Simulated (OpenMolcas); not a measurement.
**Single-point calculation, with input and output: C₂H₄F₂ (part 1 of 3)**

System: C₂H₄F₂, SMILES FCCF.
Method: CASSCF/ANO-RCC-VDZP, DKH2 (OpenMolcas 26.06).

The geometry comes from this level: GFN2-xTB.

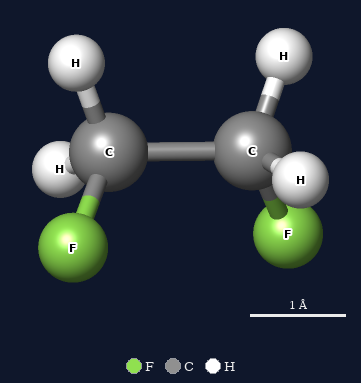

Figure 1. The input geometry (ball-and-stick view, seen at a tilt). Bond lengths as drawn: C–C 1.52 Å, C–F 1.37 Å and C–H 1.09 Å.

**Input file**
```
* C2H4F2 CASSCF

&GATEWAY
  COORD
  8
  bohr
  F     -2.30882958     1.48133741     1.88396246
  C     -0.21918933     1.37936779     0.35821648
  C      0.41899008    -1.34051502    -0.32745174
  F     -0.94350246    -2.11707907    -2.38751778
  H     -0.64781701     2.47958524    -1.33934339
  H      1.33303171     2.24193328     1.41701113
  H      2.41573139    -1.50849278    -0.83660065
  H     -0.04841478    -2.61615574     1.23172349
  BASIS
  ANO-RCC-MB
  GROUP
  NoSym

&SEWARD

&RASSCF
  FILEORB
  $CurrDir/step1.ScfOrb
  ALTER
  3
  1 9 17
  1 18 21
  1 19 24
  SPIN
  1
  NACTEL
  4 0 0
  INACTIVE
  15
  RAS2
  4
  ORBLISTING
  Nothing
>>> COPY $Project.RunFile RUNFIL1
>>> COPY $Project.RasOrb INPORB

&GATEWAY
  COORD
  8
  bohr
  F     -2.30882958     1.48133741     1.88396246
  C     -0.21918933     1.37936779     0.35821648
  C      0.41899008    -1.34051502    -0.32745174
  F     -0.94350246    -2.11707907    -2.38751778
  H     -0.64781701     2.47958524    -1.33934339
  H      1.33303171     2.24193328     1.41701113
  H      2.41573139    -1.50849278    -0.83660065
  H     -0.04841478    -2.61615574     1.23172349
  BASIS
  ANO-RCC-VDZP
  GROUP
  NoSym
  RICD

&SEWARD
>>> COPY $Project.RunFile RUNFIL2

&EXPBAS

&RASSCF
  FILEORB
  $Project.ExpOrb
  SPIN
  1
  NACTEL
  4 0 0
  INACTIVE
  15
  RAS2
  4
  ORBLISTING
  Nothing
  ORBAPPEAR
  Compact
```

Run on 1 thread of Arm Neoverse V2, 24 GiB of memory available, shared host.

Command:
```bash
export MOLCAS_MEM=1860
pymolcas step2.inp > step2.log
```

**What the program printed**
```
--- Start Module: gateway ---

                                              &GATEWAY

                       available to each process: 1.9 GB of memory, 1 thread

++    Symmetry information:
      ---------------------

                    Character Table for C1

                             E
                    a        1  x, y, xy, Rz, z, xz, Ry, yz, Rx, I
--

++    Basis set information:
      ----------------------

      Basis set label: F.ANO-RCC...2S1P.

      Electronic valence basis set:
      ------------------
      Associated Effective Charge   9.000000 au
      Associated Actual Charge      9.000000 au
      Nuclear Model: Point charge

      Shell  nPrim  nBasis  Cartesian Spherical Contaminant
         s      14       2        X
         p       9       1        X

      Basis set label: C.ANO-RCC...2S1P.

      Electronic valence basis set:
      ------------------
      Associated Effective Charge   6.000000 au
      Associated Actual Charge      6.000000 au
      Nuclear Model: Point charge

      Shell  nPrim  nBasis  Cartesian Spherical Contaminant
         s      14       2        X
         p       9       1        X

      Basis set label: F.ANO-RCC...2S1P.

      Electronic valence basis set:
      ------------------
      Associated Effective Charge   9.000000 au
      Associated Actual Charge      9.000000 au
      Nuclear Model: Point charge

      Shell  nPrim  nBasis  Cartesian Spherical Contaminant
         s      14       2        X
         p       9       1        X

      Basis set label: H.ANO-RCC...1S.

      Electronic valence basis set:
      ------------------
      Associated Effective Charge   1.000000 au
      Associated Actual Charge      1.000000 au
      Nuclear Model: Point charge

      Shell  nPrim  nBasis  Cartesian Spherical Contaminant
         s       8       1        X
--

++    Molecular structure info:
      -------------------------

                    ************************************************
                    **** Cartesian Coordinates / bohr, angstrom ****
                    ************************************************

     Center  Label                x              y              z                     x              y              z
        1      F1              -2.308830       1.481337       1.883962             -1.221780       0.783890       0.996950
        2      C2              -0.219189       1.379368       0.358216             -0.115990       0.729930       0.189560
        3      C3               0.418990      -1.340515      -0.327452              0.221720      -0.709370      -0.173280
        4      F4              -0.943502      -2.117079      -2.387518             -0.499280      -1.120310      -1.263420
        5      H5              -0.647817       2.479585      -1.339343             -0.342810       1.312140      -0.708750
        6      H6               1.333032       2.241933       1.417011              0.705410       1.186380       0.749850
        7      H7               2.415731      -1.508493      -0.836601              1.278350      -0.798260      -0.442710
        8      H8              -0.048415      -2.616156       1.231723             -0.025620      -1.384410       0.651800

                    ***************************************
                    *    InterNuclear Distances / bohr    *
                    ***************************************

               1 F1            2 C2            3 C3            4 F4            5 H5            6 H6
    1 F1       0.000000
    2 C2       2.589381        0.000000
    3 C3       4.504909        2.876661        0.000000
    4 F4       5.749632        4.504312        2.589075        0.000000
    5 H5       3.761005        2.067827        4.093308        4.723920        0.000000
    6 H6       3.749627        2.067476        4.088100        6.217559        3.402606        0.000000
    7 H7       6.217879        4.087803        2.067468        3.749690        5.053993        4.507405
    8 H8       4.724864        4.093457        2.068031        3.761538        5.739011        5.054083

               7 H7            8 H8
    7 H7       0.000000
    8 H8       3.402484        0.000000

                    *******************************************
                    *    InterNuclear Distances / angstrom    *
                    *******************************************

               1 F1            2 C2            3 C3            4 F4            5 H5            6 H6
    1 F1       0.000000
    2 C2       1.370242        0.000000
    3 C3       2.383895        1.522263        0.000000
    4 F4       3.042574        2.383579        1.370080        0.000000
    5 H5       1.990238        1.094247        2.166085        2.499791        0.000000
    6 H6       1.984217        1.094061        2.163329        3.290190        1.800582        0.000000
    7 H7       3.290360        2.163172        1.094057        1.984250        2.674458        2.385216
    8 H8       2.500290        2.166164        1.094355        1.990520        3.036954        2.674506

               7 H7            8 H8
    7 H7       0.000000
    8 H8       1.800517        0.000000

                    **************************************
                    *    Valence Bond Angles / degree    *
                    **************************************
                          Atom centers                 Phi
                      1 F1       2 C2       3 C3       110.90
                      1 F1       2 C2       5 H5       107.19
                      1 F1       2 C2       6 H6       106.72
                      3 C3       2 C2       5 H5       110.69
                      3 C3       2 C2       6 H6       110.49
                      5 H5       2 C2       6 H6       110.74
                      2 C2       3 C3       4 F4       110.89
                      2 C2       3 C3       7 H7       110.47
                      2 C2       3 C3       8 H8       110.69
                      4 F4       3 C3       7 H7       106.73
                      4 F4       3 C3       8 H8       107.21
                      7 H7       3 C3       8 H8       110.72

           ***************************************************************
           *              Valence Dihedral Angles / degree               *
           ***************************************************************
                    Atom centers                       Phi1     Phi2     Theta
           1 F1       2 C2       3 C3       4 F4        110.90   110.89    85.32
           1 F1       2 C2       3 C3       7 H7        110.90   110.47  -156.55
           1 F1       2 C2       3 C3       8 H8        110.90   110.69   -33.54
           5 H5       2 C2       3 C3       7 H7        110.69   110.47    84.61
           5 H5       2 C2       3 C3       8 H8        110.69   110.69  -152.38
           6 H6       2 C2       3 C3       7 H7        110.49   110.47   -38.43
           6 H6       2 C2       3 C3       8 H8        110.49   110.69    84.58
           4 F4       3 C3       2 C2       5 H5        110.89   110.69   -33.52
           4 F4       3 C3       2 C2       6 H6        110.89   110.49  -156.55
--

            Nuclear Potential Energy            127.43383241 au

--- Stop Module: gateway /rc=_RC_ALL_IS_WELL_ ---

--- Start Module: seward ---

                                              &SEWARD

                       available to each process: 1.9 GB of memory, 1 thread

               SEWARD will generate:
                  Multipole Moment integrals up to order  2
                  Kinetic Energy integrals
                  Nuclear Attraction integrals (point charge)
                  One-Electron Hamiltonian integrals
                  Velocity integrals
                  Relativistic Douglas-Kroll-Hess integrals:
                    - Parametrization         : EXP
                    - DKH order of Hamiltonian: 2
                    - DKH order of Properties : 0
                         - multipole moment operators
                         - electric potential operators
                         - contact operators
                  Orbital angular momentum around ( -0.8529  -0.1668  -0.1321 )
                  Velocity quadrupole around ( -0.8529  -0.1668  -0.1321 )
                  Atomic mean-field integrals
                  Two-Electron Repulsion integrals

                   Integrals are discarded if absolute value <: 1.00E-14
                   Integral cutoff threshold is set to       <: 1.00E-16

            Nuclear Potential Energy            127.43383241 au

      Basis set specifications :
      Symmetry species         a
      Basis functions           24

--- Stop Module: seward /rc=_RC_ALL_IS_WELL_ ---
--- Module seward spent 1 second ---

--- Start Module: rasscf ---

                                              &RASSCF

                       available to each process: 1.9 GB of memory, 1 thread

      Header of the ONEINT file:
      --------------------------

      OrdInt status: non-squared

      Cartesian coordinates in angstrom:
      -----------------------------------------------------
      No.  Label        X            Y            Z
      -----------------------------------------------------
       1   F1        -1.22178000   0.78389000   0.99695000
       2   C2        -0.11599000   0.72993000   0.18956000
       3   C3         0.22172000  -0.70937000  -0.17328000
       4   F4        -0.49928000  -1.12031000  -1.26342000
       5   H5        -0.34281000   1.31214000  -0.70875000
       6   H6         0.70541000   1.18638000   0.74985000
       7   H7         1.27835000  -0.79826000  -0.44271000
       8   H8        -0.02562000  -1.38441000   0.65180000
      -----------------------------------------------------
      Nuclear repulsion energy =  127.43383241

++    Wave function specifications:
      -----------------------------

      Number of closed shell electrons          30
      Number of electrons in active shells       4
      Max number of holes in RAS1 space          0
      Max nr of electrons in RAS3 space          0
      Number of inactive orbitals               15
      Number of active orbitals                  4
      Number of secondary orbitals               5
      Spin quantum number                      0.0
      State symmetry                             1
--

++    Orbital specifications:
      -----------------------

      Symmetry species                           1
                                                 a
      Frozen orbitals                            0
      Inactive orbitals                         15
      Active orbitals                            4
      RAS1 orbitals                              0
      RAS2 orbitals                              4
      RAS3 orbitals                              0
      Secondary orbitals                         5
      Deleted orbitals                           0
      Number of basis functions                 24
--

++    CI expansion specifications:
      ----------------------------

      Number of CSFs                            20
      Number of spin combinations               21
      Number of determinants                    36
      Number of root(s) required                 1
      Root chosen for geometry opt.              1
      CI root used                               1

      highest root included in the CI            1
      max. size of the explicit Hamiltonian     20
--

++    Optimization specifications:
      ----------------------------

      RASSCF algorithm: Conventional
      Maximum number of macro iterations       200
      Maximum number of SX iterations          100
      Threshold for RASSCF energy            1.000E-08
      Threshold for max MO rotation          1.000E-01
      Threshold for max BLB element          1.000E-04
      Level shift parameter                  5.000E-01
      Make Quasi-Newton update
--

      The MO-coefficients are taken from the file:
      step1.ScfOrb
      Title: SCF orbitals

      Total molecular charge    0.00

      Molecular orbitals exchanged:
        In symmetry  1 :   9  17
        In symmetry  1 :  18  21
        In symmetry  1 :  19  24

      ************************************************************************************************************************
      *                                            Wave function control section                                             *
      ************************************************************************************************************************

                                         RASSCF iterations: Energy and convergence statistics
                                         ----------------------------------------------------

          iter iter root      energy       change     param      element    value   shift minimum  type update hh:mm:ss
 Nr of preliminary CI iterations:   1
 ###############################################################################
 ###    WARNING: Large orbital rotation.                                     ###
 ###############################################################################
      Molecular orbital  17 of symmetry 1 MO space 2  weight is    0.409487
        1   1    6    1  -276.96743546    0.00E+00   4.99E-01*  10  16 1 -1.72E-03*  0.00   0.00    SX    NO    0:00:00
        2   1    6    1  -276.98968838   -2.23E-02* -2.00E-01*  19  22 1  6.89E-03*  0.00   0.00    SX    NO    0:00:00
        3   1    6    1  -276.99362466   -3.94E-03* -5.59E-02   19  22 1  2.32E-03*  0.00   0.00    SX    NO    0:00:00
        4   1    5    1  -276.99412378   -4.99E-04*  2.14E-02   19  22 1  9.08E-04*  0.00   0.00    SX    NO    0:00:00
        5   1    5    1  -276.99422503   -1.01E-04*  2.06E-02   16  20 1  8.16E-04*  0.00   2.04    LS   YES    0:00:00
        6   1    5    1  -276.99426079   -3.58E-05* -7.74E-03   16  20 1  7.36E-04*  0.00   1.09    QN   YES    0:00:00
        7   1    5    1  -276.99427071   -9.91E-06* -6.55E-03   16  20 1  3.34E-04*  0.00   1.87    LS   YES    0:00:00
        8   1    5    1  -276.99427343   -2.72E-06*  1.75E-03   16  22 1  1.76E-04*  0.00   1.02    QN   YES    0:00:00
        9   1    4    1  -276.99427371   -2.78E-07*  1.95E-04   16  22 1  3.83E-05   0.00   1.07    QN   YES    0:00:00
       10   1    4    1  -276.99427372   -1.02E-08* -1.51E-04   17  21 1 -8.61E-06   0.00   1.44    QN   YES    0:00:00
       11   1    4    1  -276.99427372   -2.93E-09  -6.63E-05   16  22 1 -5.84E-06   0.00   1.25    QN   YES    0:00:00
      Convergence after 11 iterations
       12   1    4    1  -276.99427372   -4.70E-10  -6.63E-05   16  20 1  3.55E-06   0.00   1.25    QN   YES    0:00:00

      ************************************************************************************************************************
                                                      Wave function printout:
                       occupation of active orbitals, and spin coupling of open shells (u,d: Spin up or down)
      ************************************************************************************************************************

      Note: transformation to natural orbitals
      has been made, which may change the order of the CSFs.

      printout of CI-coefficients larger than  0.05 for root  1
      energy=    -276.994274
      conf/sym  1111     Coeff  Weight
             1  2200  -0.99082 0.98173
             6  2020   0.05052 0.00255
            10  udud   0.09456 0.00894
            14  0202   0.05096 0.00260

      Natural orbitals and occupation numbers for root  1
      sym 1:   1.980890   1.982395   0.019021   0.017694

      ************************************************************************************************************************
      *                                                    Final results                                                     *
      ************************************************************************************************************************

++    Final optimization conditions:
      ------------------------------

      Average CI energy                            -276.99427372
      RASSCF energy for state  1                   -276.99427372
      Super-CI energy                                -0.00000000
      RASSCF energy change                           -0.00000000
      Max change in MO coefficients               7.329E-05
      Max non-diagonal density matrix element    -6.631E-05
      Maximum BLB matrix element                  3.553E-06
      (orbital pair  16,  20 in symmetry   1)
      Norm of electronic gradient            6.826E-06
--

      Final state energy(ies):
      ------------------------

::    RASSCF root number  1 Total energy:   -276.99427372
      Von Neumann Entropy (Root   1) =  0.15058

      Mulliken population analysis for root number:  1
      -----------------------------------------------

++    Molecular charges:
      ------------------

      Mulliken charges per centre
      ---------------------------

                F1      C2      C3      F4      H5      H6      H7      H8
      Total    9.3186  6.0692  6.0692  9.3186  0.7971  0.8151  0.8151  0.7971

      N-E     -0.3186 -0.0692 -0.0692 -0.3186  0.2029  0.1849  0.1849  0.2029
```

The OpenMolcas run behind this (8 atoms in its input) took 6.9 s (wall time) on one thread of Arm Neoverse V2. The machine was shared with other jobs.
